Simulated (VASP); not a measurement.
# CrPbO3 with r2SCAN: from relaxation to properties, part 2 of 7

Aim: relax CrPbO3 with r2SCAN, compute its properties on that cell and hold them against experiment. Left out of this account: 1 further run (core levels: core levels are not valid at this level). The start is a computed cell from the Materials Project.

VASP 6.6.1, plane waves and PAW; the level of theory is named at each step.

Still holding for the runs below: The k-mesh is coarse for a metal. Oxides and halides of Cr are often magnetic insulators, and a metal at this level, without U or exact exchange, may be an artefact.

So far, largest spin moment in the PAW sphere (μB): step 2 (magnetic order: ferromagnetic) 2.25.

## 3. Magnetic order: antiferromagnetic, q = (0, 0, 1/2)

This step: r2SCAN, spin-polarised from an antiferromagnetic start; plane waves and PAW (Cr_pv, Pb_d, O) (VASP 6.6.1).

System of this step: CrPbO3. It takes space group Pm-3m (No. 221, cubic). Conventional cell: a = 3.917 Å, b = 3.917 Å, c = 3.917 Å, α = 90.00°, β = 90.00°, γ = 90.00°. Cr has 6 O at 1.96 Å nearest. Nearest to Pb lie 12 O at 2.77 Å. O has 2 Cr at 1.96 Å and 4 Pb at 2.77 Å nearest. Nearest to O lie 2 Cr at 1.96 Å and 4 Pb at 2.77 Å. Farther neighbours and most contacts between anions are not listed.

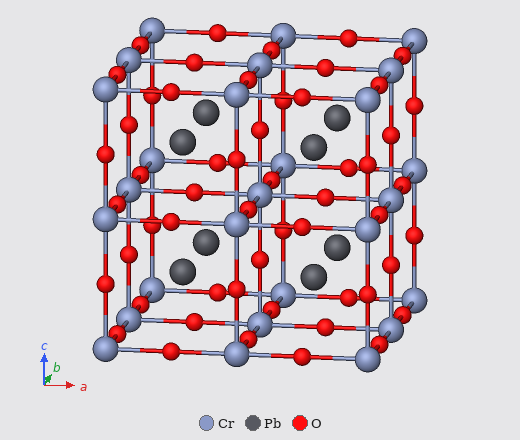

The cell of this step (chromium light blue, lead dark grey, oxygen red). 2×2×1 cells are drawn. Some periodic images of atoms are drawn too.

Next, a pattern with opposite moments, which needs a doubled cell; q is given in the reciprocal vectors of the primitive cell.

File INCAR:

```
SYSTEM = CrPbO3
PREC = Accurate
ENCUT = 520
EDIFF = 1E-06
NELM = 100
ISMEAR = 0
SIGMA = 0.05
LREAL = .FALSE.
ALGO = Normal
METAGGA = R2SCAN
LASPH = .TRUE.
NBANDS = 59
ISPIN = 2
MAGMOM = 3 -3 0 0 0 0 0 0 0 0
LMAXMIX = 4
LORBIT = 11
LWAVE = .FALSE.
LCHARG = .FALSE.
KPAR = 8
ISIF = 2
```

File POSCAR:

```
CrPbO3
1.0
    3.9170570000      0.0000000000      0.0000000000
    0.0000000000      3.9170570000      0.0000000000
    0.0000000000      0.0000000000      7.8341140000
Cr Pb O
2 2 6
Direct
    0.0000000000      0.0000000000      0.0000000000
    0.0000000000      0.0000000000      0.5000000000
    0.5000000000      0.5000000000      0.2500000000
    0.5000000000      0.5000000000      0.7500000000
    0.0000000000      0.0000000000      0.2500000000
    0.0000000000      0.0000000000      0.7500000000
    0.0000000000      0.5000000000      0.0000000000
    0.0000000000      0.5000000000      0.5000000000
    0.5000000000      0.0000000000      0.0000000000
    0.5000000000      0.0000000000      0.5000000000
```

File KPOINTS:

```
Automatic mesh
0
Gamma
6 6 3
0 0 0
```

The projector-augmented-wave data sets are Cr_pv, Pb_d and O (PBE family, release 64).

Started as:

```console
$ mpirun -np 8 vasp_std
```

Log:

```text
[banner, memory and clock lines left out]
running    8 mpi-ranks, on    1 nodes
 distrk:  each k-point on    1 cores,    8 groups
 distr:  one band on    1 cores,    1 groups

 POSCAR found type information on POSCAR CrPbO
 POSCAR found :  3 types and      10 ions
 [... a notice as in an earlier step ...]

 [... a notice as in an earlier step ...]

 LDA part: xc-table for (None), standard interpolation
 POSCAR, INCAR and KPOINTS ok, starting setup
 FFT: planning ... GRIDC
 FFT: planning ... GRID_SOFT
 FFT: planning ... GRID
 WAVECAR not read
 entering main loop
       N       E                     dE             d eps       ncg     rms          rms(c)
DAV:   1     0.115763167919E+04    0.11576E+04   -0.44865E+04  4728   0.186E+03
DAV:   2    -0.190348767071E+02   -0.11767E+04   -0.10967E+04  5011   0.551E+02
DAV:   3    -0.225811752108E+03   -0.20678E+03   -0.19408E+03  5614   0.235E+02
DAV:   4    -0.240430451078E+03   -0.14619E+02   -0.14364E+02  5904   0.648E+01
DAV:   5    -0.241004920550E+03   -0.57447E+00   -0.57259E+00  6023   0.135E+01    0.420E+01
DAV:   6    -0.209104431963E+03    0.31900E+02   -0.16240E+02  5718   0.795E+01    0.754E+02
DAV:   7    -0.212640308403E+03   -0.35359E+01   -0.16157E+01  5258   0.187E+01    0.101E+03
DAV:   8    -0.198546092623E+03    0.14094E+02   -0.18007E+01  5133   0.273E+01    0.352E+01
DAV:   9    -0.196811397931E+03    0.17347E+01   -0.15247E+01  5392   0.341E+01    0.215E+01
DAV:  10    -0.195854506096E+03    0.95689E+00   -0.18295E+00  5136   0.102E+01    0.188E+01
DAV:  11    -0.195704345156E+03    0.15016E+00   -0.11289E+00  5968   0.684E+00    0.208E+01
DAV:  12    -0.195745566712E+03   -0.41222E-01   -0.20982E-01  5363   0.334E+00    0.200E+01
DAV:  13    -0.195741797094E+03    0.37696E-02   -0.34384E-02  6160   0.128E+00    0.203E+01
DAV:  14    -0.195751913775E+03   -0.10117E-01   -0.93191E-03  6348   0.574E-01    0.207E+01
DAV:  15    -0.195754135551E+03   -0.22218E-02   -0.49481E-04  5942   0.118E-01    0.209E+01
DAV:  16    -0.195765260443E+03   -0.11125E-01   -0.62891E-03  5733   0.710E-01    0.231E+01
DAV:  17    -0.195767901339E+03   -0.26409E-02   -0.93535E-04  5978   0.171E-01    0.238E+01
DAV:  18    -0.195783970920E+03   -0.16070E-01   -0.94943E-03  5926   0.852E-01    0.294E+01
DAV:  19    -0.195792672539E+03   -0.87016E-02   -0.24063E-03  5695   0.337E-01    0.327E+01
DAV:  20    -0.195788817129E+03    0.38554E-02   -0.17138E-03  5705   0.271E-01    0.355E+01
DAV:  21    -0.195797024267E+03   -0.82071E-02   -0.13499E-03  5288   0.164E-01    0.342E+01
DAV:  22    -0.195796347200E+03    0.67707E-03   -0.16498E-03  6486   0.267E-01    0.307E+01
DAV:  23    -0.195781836577E+03    0.14511E-01   -0.52944E-03  6065   0.288E-01    0.169E+01
DAV:  24    -0.195776656119E+03    0.51805E-02   -0.12319E-03  6961   0.270E-01    0.898E+00
DAV:  25    -0.195777525676E+03   -0.86956E-03   -0.58544E-04  6031   0.165E-01    0.510E+00
DAV:  26    -0.195778310511E+03   -0.78483E-03   -0.58585E-04  5884   0.200E-01    0.113E+00
DAV:  27    -0.195778175101E+03    0.13541E-03   -0.23360E-04  6303   0.107E-01    0.146E+00
DAV:  28    -0.195778198047E+03   -0.22946E-04   -0.29766E-05  5887   0.349E-02    0.128E+00
DAV:  29    -0.195778215514E+03   -0.17467E-04   -0.68074E-06  5616   0.181E-02    0.721E-01
DAV:  30    -0.195778226352E+03   -0.10837E-04   -0.36360E-06  4512   0.133E-02    0.199E-01
DAV:  31    -0.195778224250E+03    0.21023E-05   -0.98309E-07  3901   0.636E-03    0.334E-02
DAV:  32    -0.195778220878E+03    0.33721E-05   -0.20941E-07  2584   0.340E-03    0.231E-02
DAV:  33    -0.195778220272E+03    0.60539E-06   -0.60339E-08  2498   0.209E-03
   1 F= -.19577822E+03 E0= -.19577612E+03  d E =-.420835E-02  mag=    -0.0000
```

Elapsed: 6.5 min, on 8 MPI ranks of Intel Xeon Platinum 8259CL at 2.50GHz (Skylake/Cascade Lake), shared host; peak memory 3.3 GiB; 41 min of CPU time.

From OUTCAR (step 3):

```text
  LATTYP: Found a simple tetragonal cell.
 ALAT       =     3.9170570000
 C/A-ratio  =     2.0000000000

 Subroutine GETGRP returns: Found 16 space group operations
 (whereof 16 operations were pure point group operations)

The static configuration has the point symmetry D_4h.

 Found     20 irreducible k-points:

   k-points           NKPTS =     20   k-points in BZ     NKDIM =     20   number of bands    NBANDS=     59

   dimension x,y,z NGX =    30 NGY =   30 NGZ =   60
   dimension x,y,z NGXF=    60 NGYF=   60 NGZF=  120

   ENCUT  =  520.0 eV  38.22 Ry    6.18 a.u.   7.28  7.28 14.57*2*pi/ulx,y,z

   NELECT =      88.0000    total number of electrons

 E-fermi :   6.2148

 spin component 1
 k-point     1 :       0.0000    0.0000    0.0000
  band No.  band energies     occupation
    ...
     41       4.7159      1.00000
     42       4.7159      1.00000
     43       5.2093      1.00000
     44       5.2094      1.00000
     45       5.8760      1.00000
     46       6.5932      0.00000
     47       7.0535      0.00000
     48       7.7138      0.00000
     49       7.7323      0.00000
     50       8.4431      0.00000
    ...

 k-point     2 :       0.1667    0.0000    0.0000
  band No.  band energies     occupation
    ...
     41       4.6058      1.00000
     42       5.2313      1.00000
     43       5.2692      1.00000
     44       5.3589      1.00000
     45       5.9962      1.00000
     46       6.5968      0.00000
     47       7.4458      0.00000
     48       8.1194      0.00000
     49       8.1334      0.00000
     50       8.6909      0.00000
    ...

 k-point     3 :       0.3333    0.0000    0.0000
  band No.  band energies     occupation
    ...
     40       4.7182      1.00000
     41       5.1396      1.00000
     42       5.2470      1.00000
     43       5.2849      1.00000
     44       6.0366      1.00000
     45       6.4490      0.00000
     46       6.5978      0.00000
     47       7.5369      0.00000
     48       8.7009      0.00000
     49       8.7521      0.00000
    ...

 k-point     4 :       0.5000    0.0000    0.0000
  band No.  band energies     occupation
    ...
     39       4.7361      1.00000
     40       4.7820      1.00000
     41       5.3180      1.00000
     42       5.5028      1.00000
     43       5.9274      1.00000
     44       6.3006      0.00762
     45       6.5979      0.00000
     46       6.6404      0.00000
     47       7.5489      0.00000
     48       8.7067      0.00000
    ...

  Total       -7.5505328     -7.5505328     -5.6546356     -0.0000000     -0.0000000     -0.0000000
  in kB     -100.6418269   -100.6418269    -75.3712185     -0.0000000     -0.0000000     -0.0000000
  external PRESSURE =     -92.2182908 kB  Pullay stress =       0.0000000 kB

  energy-cutoff  :      520.00
  volume of cell :      120.20
      direct lattice vectors                 reciprocal lattice vectors
     3.917057000  0.000000000  0.000000000     0.255293706  0.000000000  0.000000000
     0.000000000  3.917057000  0.000000000     0.000000000  0.255293706  0.000000000
     0.000000000  0.000000000  7.834114000     0.000000000  0.000000000  0.127646853

 POSITION                                       TOTAL-FORCE (eV/Angst)
 -----------------------------------------------------------------------------------
      0.00000      0.00000      0.00000        -0.000000     -0.000000     -0.000000
      0.00000      0.00000      3.91706        -0.000000     -0.000000     -0.000000
      1.95853      1.95853      1.95853         0.000000      0.000000      0.000000
      1.95853      1.95853      5.87559         0.000000      0.000000      0.000000
      0.00000      0.00000      1.95853         0.000000      0.000000      0.000000
      0.00000      0.00000      5.87559         0.000000      0.000000      0.000000
      0.00000      1.95853      0.00000         0.000000     -0.000000      0.000000
      0.00000      1.95853      3.91706         0.000000     -0.000000      0.000000
      1.95853      0.00000      0.00000         0.000000      0.000000      0.000000
      1.95853      0.00000      3.91706         0.000000      0.000000      0.000000
 -----------------------------------------------------------------------------------
    total drift:                                0.000000      0.000000      0.000000

  FREE ENERGIE OF THE ION-ELECTRON SYSTEM (eV)
  ---------------------------------------------------
  free  energy   TOTEN  =      -195.7782202722 eV

  energy  without entropy=     -195.7740119173  energy(sigma->0) =     -195.77611609

 total charge
# of ion       s       p       d       tot
------------------------------------------
    1        0.512   6.376   3.899  10.787
    2        0.512   6.376   3.899  10.787
    3        1.509   0.328   9.860  11.697
    4        1.509   0.328   9.860  11.697
    5        1.573   3.443   0.000   5.016
    6        1.573   3.443   0.000   5.016
    7        1.574   3.437   0.000   5.011
    8        1.574   3.437   0.000   5.011
    9        1.574   3.437   0.000   5.011
   10        1.574   3.437   0.000   5.011
--------------------------------------------------
tot         13.484  34.044  27.518  75.046

 magnetization (x)
# of ion       s       p       d       tot
------------------------------------------
    1        0.063   0.019   2.098   2.180
    2       -0.063  -0.019  -2.098  -2.180
    3        0.000   0.000   0.000   0.000
    4        0.000   0.000   0.000   0.000
    5        0.000   0.000   0.000   0.000
    6        0.000   0.000   0.000   0.000
    7       -0.002  -0.070   0.000  -0.072
    8        0.002   0.070   0.000   0.072
    9       -0.002  -0.070   0.000  -0.072
   10        0.002   0.070   0.000   0.072
--------------------------------------------------
tot          0.000   0.000   0.000   0.000

[... 6 further parts left out ...]
```

At this level the cell is under a tension of 9.2 GPa, so at these settings it is away from equilibrium.

Numbers from this step:

```
electronic steps        : 33
electrons               : 88
bands                   : 59
symmetry operations     : 16
free energy (TOTEN)     : -195.7782 eV
energy at zero smearing : -195.7761 eV
Fermi energy            : 6.215 eV
pressure                : -9.222 GPa
```

Spin moment in the PAW sphere by atom:

| atom | spin moment in the PAW sphere (μB) |
| --- | --- |
| Cr1 | 2.18 |
| Cr2 | -2.18 |
| Pb3 | 0.00 |
| Pb4 | 0.00 |
| O5 | 0.00 |
| O6 | 0.00 |
| O7 | -0.07 |
| O8 | 0.07 |
| O9 | -0.07 |
| O10 | 0.07 |

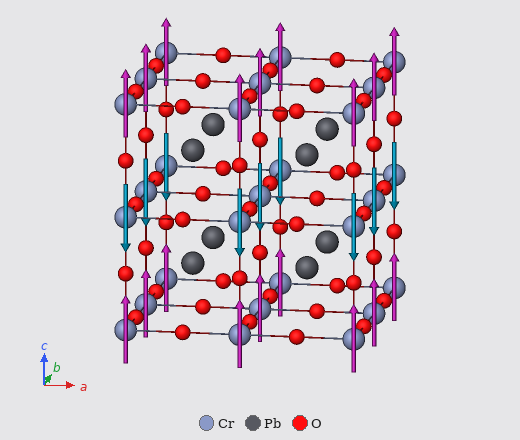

Spin moment in the PAW sphere as arrows, the longest 2.18 μB. Up and down stand for the sign. Arrows give size and sign along the axis of quantisation, drawn up and down the page. The two directions have two colours. 2×2×1 cells are drawn. Some periodic images of atoms are drawn too.

The energy lies +4.4 meV an atom from the first pattern. The run ends antiferromagnetic with a largest moment of 2.18 μB, and the mesh shows no gap.

[end of part 2 of 7]

[Lines on the potential files, build, host, timing and source positions are cut from VASP's logs without a mark.]

[Logs are printed without paths, hosts, clocks, repeated set-up lines and the standing remarks that a program may print on its own settings, such as how far it seeks lower states.]

[Hosts, paths, dates, database ids (printed as entryN), source tags and the programs' standing remarks are cut or masked in the printed files.]

[A measured line is paired with the nearest computed mode of its activity, which favours agreement.]

[In band tables of VASP the shares of atoms and orbitals are scaled to a sum of 1 inside the atoms' spheres.]
